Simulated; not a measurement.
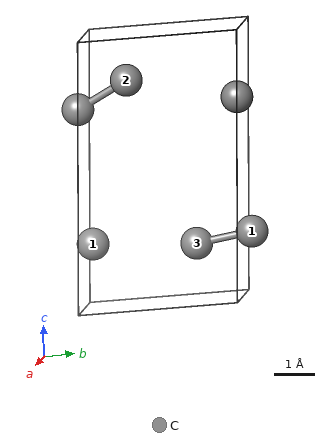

Fig. 1: The structure as given in the input (ball-and-stick view of the cell of the calculation, seen slightly off an axis; atoms are numbered from 1 in the order of the input). Near neighbours in the crystal (not all of them lie inside the picture): C has 3 C at 1.45 to 1.51 Å.

**Geometry relaxation, with input and output: C (part 1 of 2)**

The run: geometry relaxation of C (P1, 4 atoms in the cell). Method and program: DFT PBE, scalar-relativistic, plane waves, PAW, no spin polarisation.

The structure was made by a generator, so it may or may not be a known phase. Figures and captions count atoms from 1; the log counts them from 0 in places.

Input file:
```yaml
crystal:
  lattice:
    - [1.4467986594, 0.0, 0.0]
    - [0.0306667285, 4.1760842742, 0.0]
    - [0.1217369653, 0.9483678307, 7.1229598876]
  atoms:
    - { symbol: C, position: [0.5004481396, 0.057068519, 0.23533634] }
    - { symbol: C, position: [0.4869999809, 0.2681024207, 0.8245597989] }
    - { symbol: C, position: [0.5105866452, 0.7099723522, 0.2079990719] }
    - { symbol: C, position: [0.5019652342, 0.9648567081, 0.7321047892] }
basis:
  ecutwfc: 420
kpoints:
  mp_grid: { grid: [12, 4, 4] }
hamiltonian:
  xc: pbe
scf:
  occupations: { method: gaussian, width: 0.1 }
  lower_state_search: "off"
output:
  forces: true
  stress: true
  eigenvalues: true
relax:
  adjacent_minimum: "off"
  f_tol: 0.04
  max_steps: 70
  cell: { stress_tol: 0.4 }
```

Machine: 1 thread of Arm Neoverse V2, 24 GiB of memory available, shared host.

Launched with:
```bash
dft run input.yaml --threads 1 --pin off --max-ram 2560MiB --backend cpu --events-out ev --progress --plain --runs-dir out
```

The program's output:
```
Engine: dft, aarch64-unknown-linux-gnu
Pseudopotentials: kind: paw
Pseudopotential: C, paw, valence charge 4, recommended cutoff 420 eV (normal), C.paw
Functional definition: PBE
  parameter kappa = 0.804
  parameter beta = 0.06672455060314922
  exchange = pbe_x(kappa = kappa, mu = beta*pi^2/3)
  correlation = pbe_c(beta = beta)
Crystal: 4 atoms, lattice volume = 43.037 Å³
Basis set: ecut = 420 eV, 849 PW (Γ), exchange–correlation on 20×60×100 points (8 copies of the dense FFT grid, shifted against one another)
Bands: 12, of which v1, the nominal top of the filled ones, is band 8 counted from 1 (7 counted from 0)
Symmetry: 1 space group operations
Space group: P1 (ITA 1), of the structure as read, at distance tolerance 3.5e-5 Å
k-points: 100 of 192 (time reversal used)
Non-local potential: C, projectors of the file, l = 0: 2, l = 1: 2, l = 2: 1
PAW form: soft (Blöchl's): semilocal exchange-correlation on the pseudo side does not see the compensation charge
PAW one-centre angular grid: C, 110 points (default); XC on 64 Gauss nodes
Initial density: superposition of atomic densities (neutral atoms: chi_scale 0, normalization atom), corrected by the library's trained network
Initial wavefunctions: pseudopotential atomic-orbital guess
Functional: x = pbe(κ = 0.804, μ = 0.2195149727645171), c = pbe(β = 0.06672455060314922)
SCF iter   1: F=—  HF=-996.373559 eV  |F-HF|=—  |Δ(HF+E_count)|=         —  Δρ=2.07e-2  dr2=1.03e-1  ethr=1.77e-3  ⟨swp⟩=5.1  Hψ=6725  notcnv=0
preconditioner: auto → none  [insulator: Δε(μ)=0.549 eV  Ē_g=12.889 eV  σ=0.100 eV  W_gap=1.00  n_scr=12 (ndim 8)  ℏωp=22.6 eV  f_vac=0.090  D(μ)=0.00/eV (n_scr^D=0)  ε∞_Penn≈4.1]
SCF iter   2: F=—  HF=-996.358481 eV  |F-HF|=—  |Δ(HF+E_count)|=   1.51e-2  Δρ=1.05e-2  dr2=4.60e-2  ethr=6.45e-4  ⟨swp⟩=2.8  Hψ=2729  notcnv=0  defer=59
SCF iter   3: F=—  HF=-996.360214 eV  |F-HF|=—  |Δ(HF+E_count)|=   1.73e-3  Δρ=8.10e-3  dr2=9.08e-2  ethr=2.87e-4  ⟨swp⟩=2.1  Hψ=1992  notcnv=0  defer=59
SCF iter   4: F=—  HF=-996.358773 eV  |F-HF|=—  |Δ(HF+E_count)|=   1.44e-3  Δρ=6.98e-3  dr2=8.72e-2  ethr=2.87e-4  ⟨swp⟩=1.5  Hψ=1871  notcnv=0  defer=50
SCF iter   5: F=—  HF=-996.351107 eV  |F-HF|=—  |Δ(HF+E_count)|=   7.67e-3  Δρ=2.74e-3  dr2=1.21e-2  ethr=2.87e-4  ⟨swp⟩=1.0  Hψ=1483  notcnv=0  defer=50
SCF iter   6: F=—  HF=-996.350004 eV  |F-HF|=—  |Δ(HF+E_count)|=   1.10e-3  Δρ=5.89e-4  dr2=3.52e-4  ethr=7.57e-5  ⟨swp⟩=1.0  Hψ=1173  notcnv=0  defer=50
SCF iter   7: F=—  HF=-996.349995 eV  |F-HF|=—  |Δ(HF+E_count)|=   9.27e-6  Δρ=1.14e-4  dr2=6.14e-6  ethr=2.20e-6  ⟨swp⟩=1.1  Hψ=1207  notcnv=0  defer=50
SCF iter   8: F=—  HF=-996.350003 eV  |F-HF|=—  |Δ(HF+E_count)|=   7.88e-6  Δρ=3.63e-5  dr2=5.53e-7  ethr=3.83e-8  ⟨swp⟩=2.3  Hψ=1806  notcnv=0  defer=56
SCF iter   9: F=-996.350003 eV  HF=-996.350003 eV  |F-HF|=1.61e-9  |Δ(HF+E_count)|=   1.41e-8  Δρ=1.25e-5  dr2=4.29e-8  ethr=6.25e-10  ⟨swp⟩=7.2  Hψ=6162  notcnv=0
SCF 1 converged in 9 iterations: F = -996.350003 eV  dr2 = 4.29e-8
  greatest PAW one-centre occupation: 0.666 electrons in one spin orbital (limit 2), on the C atom at site 0 (counted from 0), in its partial waves of l = 0
relax step   1: F+E_penalty+E_count = -996.35000284 eV  Δ(F+E_penalty+E_count) = +0.000e0 eV  max|allowed force component| = 4.113e-1 eV/Å  Δτ_max = 0.0000 Å  P = +2.026 GPa  Ω = 43.037 Å³  (9 SCF iters, dr2 threshold 1.00e-7 eV, accepted)
Crystal: 4 atoms, lattice volume = 45.103 Å³
Basis set: ecut = 420 eV, 897 PW (Γ), exchange–correlation on 20×60×100 points (8 copies of the dense FFT grid, shifted against one another)
Initial density: handed on by an earlier stage of this run
Initial wavefunctions: those handed on with the density
iter 1 solved again at ethr=1.45e-4 eV; its pass at ethr=3.10e-3 eV (dr2=2.32e-2 eV) is discarded
SCF iter   1: F=—  HF=-996.444558 eV  |F-HF|=—  |Δ(HF+E_count)|=         —  Δρ=9.27e-3  dr2=2.33e-2  ethr=1.45e-4  ⟨swp⟩=1.6  Hψ=10136  notcnv=0
preconditioner: auto → none  [insulator: Δε(μ)=0.674 eV  Ē_g=12.904 eV  σ=0.100 eV  W_gap=1.00  n_scr=12 (ndim 8)  ℏωp=22.1 eV  f_vac=0.117  D(μ)=0.00/eV (n_scr^D=0)  ε∞_Penn≈3.9]
SCF iter   2: F=—  HF=-996.441668 eV  |F-HF|=—  |Δ(HF+E_count)|=   2.89e-3  Δρ=4.06e-3  dr2=5.85e-3  ethr=1.45e-4  ⟨swp⟩=2.3  Hψ=1735  notcnv=0
SCF iter   3: F=—  HF=-996.442948 eV  |F-HF|=—  |Δ(HF+E_count)|=   1.28e-3  Δρ=3.09e-3  dr2=1.34e-2  ethr=3.65e-5  ⟨swp⟩=2.2  Hψ=1731  notcnv=0  recentre
SCF iter   4: F=—  HF=-996.443241 eV  |F-HF|=—  |Δ(HF+E_count)|=   2.93e-4  Δρ=3.00e-3  dr2=1.76e-2  ethr=3.65e-5  ⟨swp⟩=2.2  Hψ=1646  notcnv=0
SCF iter   5: F=—  HF=-996.441576 eV  |F-HF|=—  |Δ(HF+E_count)|=   1.66e-3  Δρ=6.35e-4  dr2=1.02e-4  ethr=3.65e-5  ⟨swp⟩=1.0  Hψ=1632  notcnv=0
SCF iter   6: F=—  HF=-996.441603 eV  |F-HF|=—  |Δ(HF+E_count)|=   2.74e-5  Δρ=2.08e-4  dr2=1.18e-5  ethr=6.36e-7  ⟨swp⟩=2.4  Hψ=1843  notcnv=0
SCF iter   7: F=-996.441606 eV  HF=-996.441606 eV  |F-HF|=1.03e-7  |Δ(HF+E_count)|=   2.48e-6  Δρ=3.71e-5  dr2=3.52e-7  ethr=2.50e-9  ⟨swp⟩=5.1  Hψ=6739  notcnv=0
SCF 2 converged in 7 iterations: F = -996.441606 eV  dr2 = 3.52e-7
  greatest PAW one-centre occupation: 0.665 electrons in one spin orbital (limit 2), on the C atom at site 0 (counted from 0), in its partial waves of l = 0
relax step   2: F+E_penalty+E_count = -996.44160576 eV  Δ(F+E_penalty+E_count) = -9.160e-2 eV  max|allowed force component| = 1.369e-1 eV/Å  Δτ_max = 0.0412 Å  P = +1.384 GPa  Ω = 45.103 Å³  energy of the carried Pulay correction = -5.576e-3 eV  (7 SCF iters, dr2 threshold 4.00e-7 eV, accepted)
[... from here on the SCF iterations and repeated set-up lines of each step are left out, up to the last step ...]
SCF 3 converged in 9 iterations: F = -996.474230 eV  dr2 = 8.54e-8
relax step   3: F+E_penalty+E_count = -996.47423045 eV  Δ(F+E_penalty+E_count) = -3.262e-2 eV  max|allowed force component| = 2.971e-1 eV/Å  Δτ_max = 0.1945 Å  P = +1.571 GPa  Ω = 46.554 Å³  energy of the carried Pulay correction = -9.336e-3 eV  (9 SCF iters, dr2 threshold 4.00e-7 eV, accepted)
SCF 4 converged in 9 iterations: F = -996.499864 eV  dr2 = 2.59e-8
relax step   4: F+E_penalty+E_count = -996.49986353 eV  Δ(F+E_penalty+E_count) = -2.563e-2 eV  max|allowed force component| = 3.479e-1 eV/Å  Δτ_max = 0.0925 Å  P = +0.971 GPa  Ω = 47.450 Å³  energy of the carried Pulay correction = -1.160e-2 eV  (9 SCF iters, dr2 threshold 4.00e-7 eV, accepted)
SCF 5 converged in 9 iterations: F = -996.474188 eV  dr2 = 5.39e-8
relax step   5: F+E_penalty+E_count = -996.47418820 eV  Δ(F+E_penalty+E_count) = +2.568e-2 eV  max|allowed force component| = 1.120e0 eV/Å  Δτ_max = 0.1283 Å  P = -2.954 GPa  Ω = 49.159 Å³  energy of the carried Pulay correction = -1.579e-2 eV  (9 SCF iters, dr2 threshold 4.00e-7 eV, rejected (line search))
SCF 6 converged in 11 iterations: F = -996.507601 eV  dr2 = 9.48e-10
relax step   6: F+E_penalty+E_count = -996.50760069 eV  Δ(F+E_penalty+E_count) = -7.737e-3 eV  max|allowed force component| = 5.324e-2 eV/Å  Δτ_max = 0.0653 Å  P = +0.007 GPa  Ω = 48.276 Å³  energy of the carried Pulay correction = -1.365e-2 eV  (11 SCF iters, accepted)
SCF 7 converged in 8 iterations: F = -996.509351 eV  dr2 = 3.38e-8
relax step   7: F+E_penalty+E_count = -996.50935055 eV  Δ(F+E_penalty+E_count) = -1.750e-3 eV  max|allowed force component| = 4.736e-2 eV/Å  Δτ_max = 0.0341 Å  P = +0.064 GPa  Ω = 48.063 Å³  energy of the carried Pulay correction = -1.312e-2 eV  (8 SCF iters, dr2 threshold 1.77e-7 eV, accepted)
SCF 8 converged in 7 iterations: F = -996.510068 eV  dr2 = 8.45e-8
relax step   8: F+E_penalty+E_count = -996.51006840 eV  Δ(F+E_penalty+E_count) = -7.178e-4 eV  max|allowed force component| = 3.268e-2 eV/Å  Δτ_max = 0.0297 Å  P = -0.091 GPa  Ω = 48.003 Å³  energy of the carried Pulay correction = -1.297e-2 eV  (7 SCF iters, dr2 threshold 1.40e-7 eV, accepted)
SCF 9 converged in 7 iterations: F = -996.547919 eV  dr2 = 9.06e-10
relax step   9: F+E_penalty+E_count = -996.54791949 eV  Δ(F+E_penalty+E_count) = -3.785e-2 eV  max|allowed force component| = 1.230e-2 eV/Å  Δτ_max = 0.0000 Å  P = +0.721 GPa  Ω = 48.003 Å³  stress off target by 1.49e0 GPa  SCF on the basis re-selected at this cell (its energy is not comparable with the rows above)  (7 SCF iters)
SCF 10 converged in 8 iterations: F = -996.549590 eV  dr2 = 1.05e-7
relax step  10: F+E_penalty+E_count = -996.54958985 eV  Δ(F+E_penalty+E_count) = -1.670e-3 eV  max|allowed force component| = 1.011e-1 eV/Å  Δτ_max = 0.0651 Å  P = +0.687 GPa  Ω = 50.640 Å³  energy of the carried Pulay correction = -8.520e-3 eV  (8 SCF iters, dr2 threshold 4.00e-7 eV, accepted)
SCF 11 converged in 8 iterations: F = -996.545196 eV  dr2 = 1.13e-7
relax step  11: F+E_penalty+E_count = -996.54519568 eV  Δ(F+E_penalty+E_count) = +4.394e-3 eV  max|allowed force component| = 9.678e-2 eV/Å  Δτ_max = 0.0636 Å  P = +0.252 GPa  Ω = 52.092 Å³  energy of the carried Pulay correction = -1.441e-2 eV  (8 SCF iters, dr2 threshold 4.00e-7 eV, accepted)
SCF 12 converged in 9 iterations: F = -996.531154 eV  dr2 = 5.19e-8
relax step  12: F+E_penalty+E_count = -996.53115385 eV  Δ(F+E_penalty+E_count) = +1.404e-2 eV  max|allowed force component| = 2.357e-1 eV/Å  Δτ_max = 0.0957 Å  P = +0.539 GPa  Ω = 54.236 Å³  energy of the carried Pulay correction = -2.518e-2 eV  (9 SCF iters, dr2 threshold 4.00e-7 eV, rejected (line search))
SCF 13 converged in 10 iterations: F = -996.548439 eV  dr2 = 1.27e-9
relax step  13: F+E_penalty+E_count = -996.54843872 eV  Δ(F+E_penalty+E_count) = -3.243e-3 eV  max|allowed force component| = 6.162e-2 eV/Å  Δτ_max = 0.0376 Å  P = -0.075 GPa  Ω = 52.337 Å³  energy of the carried Pulay correction = -1.540e-2 eV  (10 SCF iters, accepted)
SCF 14 converged in 7 iterations: F = -996.546434 eV  dr2 = 3.20e-7
relax step  14: F+E_penalty+E_count = -996.54643448 eV  Δ(F+E_penalty+E_count) = +2.004e-3 eV  max|allowed force component| = 5.539e-3 eV/Å  Δτ_max = 0.0164 Å  P = +0.024 GPa  Ω = 52.831 Å³  energy of the carried Pulay correction = -1.777e-2 eV  (7 SCF iters, dr2 threshold 4.00e-7 eV, accepted)
SCF 15 converged in 6 iterations: F = -996.568088 eV  dr2 = 1.86e-9
relax step  15: F+E_penalty+E_count = -996.56808808 eV  Δ(F+E_penalty+E_count) = -2.165e-2 eV  max|allowed force component| = 1.212e-2 eV/Å  Δτ_max = 0.0000 Å  P = +0.131 GPa  Ω = 52.831 Å³  stress off target by 4.75e-1 GPa  SCF on the basis re-selected at this cell (its energy is not comparable with the rows above)  (6 SCF iters)
SCF 16 converged in 9 iterations: F = -996.565703 eV  dr2 = 5.28e-9
relax step  16: F+E_penalty+E_count = -996.56570322 eV  Δ(F+E_penalty+E_count) = +2.385e-3 eV  max|allowed force component| = 5.798e-3 eV/Å  Δτ_max = 0.0333 Å  P = +0.101 GPa  Ω = 54.418 Å³  energy of the carried Pulay correction = -4.316e-3 eV  (9 SCF iters, dr2 threshold 4.00e-7 eV, accepted)
SCF 17 converged in 9 iterations: F = -996.563821 eV  dr2 = 9.60e-10
relax step  17: F+E_penalty+E_count = -996.56382087 eV  Δ(F+E_penalty+E_count) = +1.882e-3 eV  max|allowed force component| = 4.240e-2 eV/Å  Δτ_max = 0.0225 Å  P = +0.138 GPa  Ω = 55.077 Å³  energy of the carried Pulay correction = -6.380e-3 eV  (9 SCF iters, accepted)
SCF 18 converged in 6 iterations: F = -996.562594 eV  dr2 = 1.12e-7
relax step  18: F+E_penalty+E_count = -996.56259371 eV  Δ(F+E_penalty+E_count) = +1.227e-3 eV  max|allowed force component| = 2.845e-2 eV/Å  Δτ_max = 0.0184 Å  P = +0.060 GPa  Ω = 55.498 Å³  energy of the carried Pulay correction = -7.786e-3 eV  (6 SCF iters, dr2 threshold 1.12e-7 eV, accepted)
SCF 19 converged in 6 iterations: F = -996.571390 eV  dr2 = 1.20e-9
relax step  19: F+E_penalty+E_count = -996.57139000 eV  Δ(F+E_penalty+E_count) = -8.796e-3 eV  max|allowed force component| = 3.422e-2 eV/Å  Δτ_max = 0.0000 Å  P = +0.103 GPa  Ω = 55.498 Å³  stress off target by 4.11e-1 GPa  SCF on the basis re-selected at this cell (its energy is not comparable with the rows above)  (6 SCF iters)
SCF 20 converged in 8 iterations: F = -996.569246 eV  dr2 = 1.36e-7
relax step  20: F+E_penalty+E_count = -996.56924572 eV  Δ(F+E_penalty+E_count) = +2.144e-3 eV  max|allowed force component| = 2.335e-2 eV/Å  Δτ_max = 0.0169 Å  P = +0.040 GPa  Ω = 56.528 Å³  energy of the carried Pulay correction = -2.588e-3 eV  (8 SCF iters, dr2 threshold 4.00e-7 eV, accepted)
SCF 21 converged in 10 iterations: F = -996.565651 eV  dr2 = 7.82e-10
relax step  21: F+E_penalty+E_count = -996.56565069 eV  Δ(F+E_penalty+E_count) = +3.595e-3 eV  max|allowed force component| = 3.182e-2 eV/Å  Δτ_max = 0.0388 Å  P = +0.055 GPa  Ω = 57.360 Å³  energy of the carried Pulay correction = -4.900e-3 eV  (10 SCF iters, rejected (line search))
SCF 22 converged in 9 iterations: F = -996.568301 eV  dr2 = 1.45e-9
relax step  22: F+E_penalty+E_count = -996.56830132 eV  Δ(F+E_penalty+E_count) = +9.444e-4 eV  max|allowed force component| = 7.146e-3 eV/Å  Δτ_max = 0.0160 Å  P = -0.018 GPa  Ω = 56.907 Å³  energy of the carried Pulay correction = -3.621e-3 eV  (9 SCF iters, accepted)
Basis set: ecut = 420 eV, 1135 PW (Γ), exchange–correlation on 20×80×100 points (8 copies of the dense FFT grid, shifted against one another)
iter 1 solved again at ethr=4.53e-8 eV; its pass at ethr=3.10e-3 eV (dr2=7.25e-6 eV) is discarded
SCF iter   1: F=—  HF=-996.571944 eV  |F-HF|=—  |Δ(HF+E_count)|=         —  Δρ=1.39e-4  dr2=1.58e-6  ethr=4.53e-8  ⟨swp⟩=3.5  Hψ=10901  notcnv=0
preconditioner: auto → none  [insulator: Δε(μ)=1.085 eV  Ē_g=12.774 eV  σ=0.100 eV  W_gap=1.00  n_scr=12 (ndim 8)  ℏωp=19.7 eV  f_vac=0.281  D(μ)=0.00/eV (n_scr^D=0)  ε∞_Penn≈3.4]
SCF iter   2: F=—  HF=-996.572000 eV  |F-HF|=—  |Δ(HF+E_count)|=   5.59e-5  Δρ=6.89e-5  dr2=3.38e-7  ethr=9.89e-9  ⟨swp⟩=2.5  Hψ=1878  notcnv=0
SCF iter   3: F=—  HF=-996.572002 eV  |F-HF|=—  |Δ(HF+E_count)|=   2.03e-6  Δρ=9.31e-6  dr2=4.50e-8  ethr=2.11e-9  ⟨swp⟩=2.2  Hψ=1938  notcnv=0
SCF iter   4: F=—  HF=-996.572002 eV  |F-HF|=—  |Δ(HF+E_count)|=   2.12e-8  Δρ=6.01e-6  dr2=6.90e-8  ethr=2.81e-10  ⟨swp⟩=2.4  Hψ=1862  notcnv=0
SCF iter   5: F=—  HF=-996.572002 eV  |F-HF|=—  |Δ(HF+E_count)|=   6.95e-9  Δρ=2.37e-6  dr2=6.19e-9  ethr=2.81e-10  ⟨swp⟩=1.2  Hψ=1242  notcnv=0
SCF iter   6: F=-996.572002 eV  HF=-996.572002 eV  |F-HF|=1.77e-10  |Δ(HF+E_count)|=  5.26e-10  Δρ=9.14e-7  dr2=1.71e-10  ethr=1.60e-11  ⟨swp⟩=5.0  Hψ=4099  notcnv=0
SCF 23 converged in 6 iterations: F = -996.572002 eV  dr2 = 1.71e-10
relax step  23: F+E_penalty+E_count = -996.57200180 eV  Δ(F+E_penalty+E_count) = -3.700e-3 eV  max|allowed force component| = 5.651e-3 eV/Å  Δτ_max = 0.0000 Å  P = -0.005 GPa  Ω = 56.907 Å³  stress off target by 2.85e-2 GPa  SCF on the basis re-selected at this cell (its energy is not comparable with the rows above)  (6 SCF iters)
```

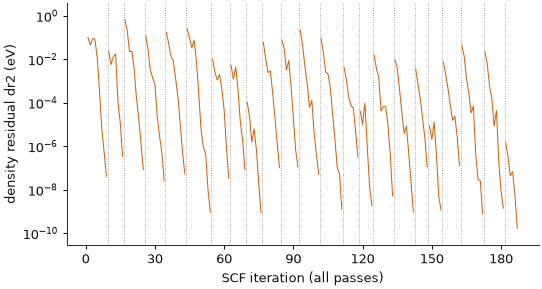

Fig. 2: Convergence of the self-consistent field: density residual dr2 against the SCF iteration. The dotted lines part the SCF passes of the relaxation: geometry steps, rejected trials and re-solves on a re-selected basis. The 23 passes take 6 to 11 iterations each, 187 in all.

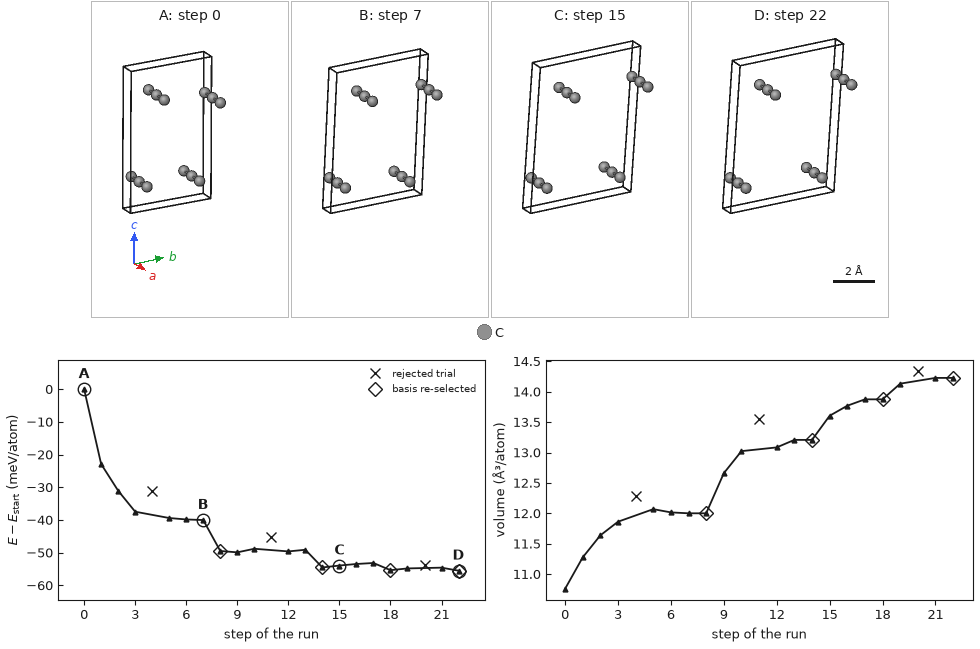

Fig. 3: Frames of the relaxation (ball-and-stick view of the cell of the calculation, repeated 3 × 1 × 1, seen slightly off an axis) above the curves, on which the letters mark them (the first geometry is step 0 here and step 1 in the log).

Timing: the PBE cell relaxation behind this (4 atoms in its input) took 2.5 min of wall time on one thread of Arm Neoverse V2. The machine was shared with other jobs. The program was a development build.
